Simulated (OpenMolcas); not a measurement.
SiH3OF: excited-state calculation (part 1 of 2)

System: SiH3OF, SMILES O[SiH2]F.
Method: CASSCF/ANO-RCC-VTZP, DKH2 (OpenMolcas 26.06).

The geometry comes from this level: PBE0-D4/def2-TZVP.

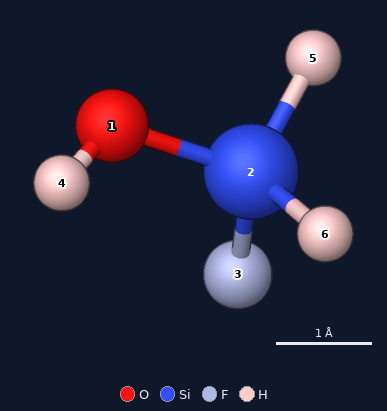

Figure 1. The input geometry (ball-and-stick view, seen at a tilt; atoms are numbered from 1 in the order of the input). Bond lengths as drawn: F–Si 1.60 Å, H–O 0.96 Å, H–Si 1.47 to 1.48 Å and O–Si 1.63 Å.

**The input**
```
* FH3OSi CASSCF
>>> EXPORT MOLCAS_PRINT=2

&GATEWAY
  Coord=coord.xyz
  Basis=ANO-RCC-VTZP
  Group=NoSym
  RICD

&SEWARD

&RASSCF
  FileOrb=$CurrDir/step1.ScfOrb
  Spin=1
  Nactel=2 0 0
  Inactive=16
  Ras2=2
  CIRoot=3 3 1
  OrbListing=Nothing
  OrbAppear=Compact
```

**File coord.xyz**
```
6

O     -0.853500    -0.209200    -0.924100
Si     0.378300    -0.009300     0.123900
F      0.180800    -0.922800     1.417800
H     -1.714200     0.150200    -0.705600
H      1.595600    -0.458500    -0.575800
H      0.455100     1.385600     0.617600
```

Launched with:
```bash
export MOLCAS_MEM=1860
pymolcas step2.input > step2.log
```

**Log**
```
--- Start Module: gateway ---

                                              &GATEWAY

                       available to each process: 1.9 GB of memory, 1 thread

++    Symmetry information:
      ---------------------

                    Character Table for C1

                             E
                    a        1  x, y, xy, Rz, z, xz, Ry, yz, Rx, I
--

++    Basis set information:
      ----------------------

      Basis set label: O.ANO-RCC...4S3P2D1F.

      Electronic valence basis set:
      ------------------
      Associated Effective Charge   8.000000 au
      Associated Actual Charge      8.000000 au
      Nuclear Model: Point charge

      Shell  nPrim  nBasis  Cartesian Spherical Contaminant
         s      14       4        X
         p       9       3        X
         d       4       2                 X
         f       3       1                 X

      Basis set label: SI.ANO-RCC...5S4P2D1F.

      Electronic valence basis set:
      ------------------
      Associated Effective Charge  14.000000 au
      Associated Actual Charge     14.000000 au
      Nuclear Model: Point charge

      Shell  nPrim  nBasis  Cartesian Spherical Contaminant
         s      17       5        X
         p      12       4        X
         d       5       2                 X
         f       4       1                 X

      Basis set label: F.ANO-RCC...4S3P2D1F.

      Electronic valence basis set:
      ------------------
      Associated Effective Charge   9.000000 au
      Associated Actual Charge      9.000000 au
      Nuclear Model: Point charge

      Shell  nPrim  nBasis  Cartesian Spherical Contaminant
         s      14       4        X
         p       9       3        X
         d       4       2                 X
         f       3       1                 X

      Basis set label: H.ANO-RCC...3S2P1D.

      Electronic valence basis set:
      ------------------
      Associated Effective Charge   1.000000 au
      Associated Actual Charge      1.000000 au
      Nuclear Model: Point charge

      Shell  nPrim  nBasis  Cartesian Spherical Contaminant
         s       8       3        X
         p       4       2        X
         d       3       1                 X
--

++    Molecular structure info:
      -------------------------

                    ************************************************
                    **** Cartesian Coordinates / bohr, angstrom ****
                    ************************************************

     Center  Label                x              y              z                     x              y              z
        1      O1              -1.612881      -0.395331      -1.746296             -0.853500      -0.209200      -0.924100
        2      SI2              0.714883      -0.017574       0.234137              0.378300      -0.009300       0.123900
        3      F3               0.341662      -1.743839       2.679254              0.180800      -0.922800       1.417800
        4      H4              -3.239369       0.283837      -1.333391             -1.714200       0.150200      -0.705600
        5      H5               3.015247      -0.866439      -1.088104              1.595600      -0.458500      -0.575800
        6      H6               0.860014       2.618405       1.167095              0.455100       1.385600       0.617600

                    ***************************************
                    *    InterNuclear Distances / bohr    *
                    ***************************************

               1 O1            2 SI2           3 F3            4 H4            5 H5            6 H6
    1 O1       0.000000
    2 SI2      3.079497        0.000000
    3 F3       5.022371        3.016269        0.000000
    4 H4       1.810309        4.264282        5.747745        0.000000
    5 H5       4.698375        2.785779        4.702220        6.364237        0.000000
    6 H6       4.866791        2.799975        4.645910        5.339248        4.677081        0.000000

                    *******************************************
                    *    InterNuclear Distances / angstrom    *
                    *******************************************

               1 O1            2 SI2           3 F3            4 H4            5 H5            6 H6
    1 O1       0.000000
    2 SI2      1.629600        0.000000
    3 F3       2.657724        1.596141        0.000000
    4 H4       0.957974        2.256561        3.041576        0.000000
    5 H5       2.486273        1.474171        2.488308        3.367809        0.000000
    6 H6       2.575395        1.481683        2.458510        2.825409        2.475005        0.000000

                    **************************************
                    *    Valence Bond Angles / degree    *
                    **************************************
                          Atom centers                 Phi
                      5 H5       2 SI2      6 H6       113.72
--

            Nuclear Potential Energy            119.52842978 au

--- Stop Module: gateway /rc=_RC_ALL_IS_WELL_ ---
--- Module gateway spent 1 second ---

--- Start Module: seward ---

                                              &SEWARD

                       available to each process: 1.9 GB of memory, 1 thread

               SEWARD will generate:
                  Multipole Moment integrals up to order  2
                  Kinetic Energy integrals
                  Nuclear Attraction integrals (point charge)
                  One-Electron Hamiltonian integrals
                  Velocity integrals
                  Relativistic Douglas-Kroll-Hess integrals:
                    - Parametrization         : EXP
                    - DKH order of Hamiltonian: 2
                    - DKH order of Properties : 0
                         - multipole moment operators
                         - electric potential operators
                         - contact operators
                  Orbital angular momentum around (  0.0202  -0.5742   0.4282 )
                  Velocity quadrupole around (  0.0202  -0.5742   0.4282 )
                  Atomic mean-field integrals
                  RI decomposed two-electron repulsion integrals stored Cholesky style
                   - acCD auxiliary basis
                   - CD Threshold:   1.00E-04

                   Integrals are discarded if absolute value <: 1.00E-14
                   Integral cutoff threshold is set to       <: 1.00E-16

            Nuclear Potential Energy            119.52842978 au

      Basis set specifications :
      Symmetry species         a
      Basis functions          136

--- Stop Module: seward /rc=_RC_ALL_IS_WELL_ ---
--- Module seward spent 6 seconds ---

--- Start Module: rasscf ---

                                              &RASSCF

                       available to each process: 1.9 GB of memory, 1 thread

      Header of the ONEINT file:
      --------------------------

      OrdInt status: non-squared

      Cartesian coordinates in angstrom:
      -----------------------------------------------------
      No.  Label        X            Y            Z
      -----------------------------------------------------
       1   O1        -0.85350000  -0.20920000  -0.92410000
       2   SI2        0.37830000  -0.00930000   0.12390000
       3   F3         0.18080000  -0.92280000   1.41780000
       4   H4        -1.71420000   0.15020000  -0.70560000
       5   H5         1.59560000  -0.45850000  -0.57580000
       6   H6         0.45510000   1.38560000   0.61760000
      -----------------------------------------------------
      Nuclear repulsion energy =  119.52842978

++    Wave function specifications:
      -----------------------------

      Number of closed shell electrons          32
      Number of electrons in active shells       2
      Max number of holes in RAS1 space          0
      Max nr of electrons in RAS3 space          0
      Number of inactive orbitals               16
      Number of active orbitals                  2
      Number of secondary orbitals             118
      Spin quantum number                      0.0
      State symmetry                             1
--

++    Orbital specifications:
      -----------------------

      Symmetry species                           1
                                                 a
      Frozen orbitals                            0
      Inactive orbitals                         16
      Active orbitals                            2
      RAS1 orbitals                              0
      RAS2 orbitals                              2
      RAS3 orbitals                              0
      Secondary orbitals                       118
      Deleted orbitals                           0
      Number of basis functions                136
--

++    CI expansion specifications:
      ----------------------------

      Number of CSFs                             3
      Number of spin combinations                3
      Number of determinants                     4
      Number of root(s) required                 3
      Root chosen for geometry opt.              3
      CI roots used                              1     2     3
      weights                                0.333 0.333 0.333
      highest root included in the CI            3
      max. size of the explicit Hamiltonian      3
--

++    Optimization specifications:
      ----------------------------

      RASSCF algorithm: LK RI/DF
      Maximum number of macro iterations       200
      Maximum number of SX iterations          100
      Threshold for RASSCF energy            1.000E-08
      Threshold for max MO rotation          1.000E-01
      Threshold for max BLB element          1.000E-04
      Level shift parameter                  5.000E-01
      Make Quasi-Newton update
--

      The MO-coefficients are taken from the file:
      step1.ScfOrb
      Title: SCF orbitals

      Total molecular charge    0.00

      ************************************************************************************************************************
      *                                            Wave function control section                                             *
      ************************************************************************************************************************

                                         RASSCF iterations: Energy and convergence statistics
                                         ----------------------------------------------------
```

Timing: the OpenMolcas run behind this (6 atoms in its input) took 47 s on one thread of Intel Xeon Platinum 8259CL (Skylake/Cascade Lake). The host was shared with other jobs, which can slow a run.
